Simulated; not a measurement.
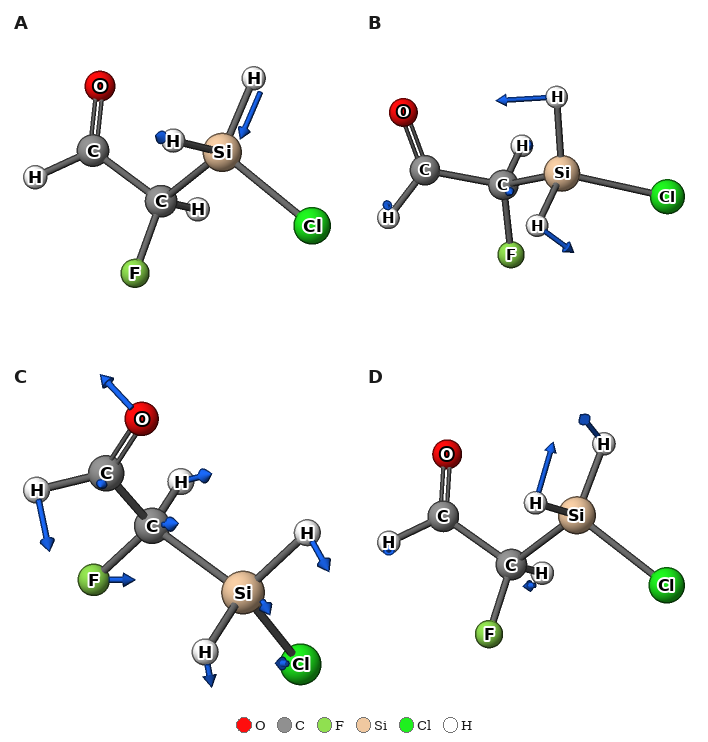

4 normal modes of one molecule or complex, as arrows. Harmonic vibrations computed with RKS PBE0-D4/def2-TZVP at a stationary point of the same level.

### Match the panels to the wavenumbers 92 cm⁻¹, 654 cm⁻¹, 931 cm⁻¹, 2281 cm⁻¹.

A: 2281 cm⁻¹, Si–H stretching
B: 654 cm⁻¹
C: 92 cm⁻¹
D: 931 cm⁻¹, H–Si–H bending

Cost: the PBE0-D4/def2-TZVP vibrational analysis behind this (10 atoms in its input) needed 2.5 min on 4 threads of AMD EPYC 7B13. The host was shared with other jobs. The program was a development build.
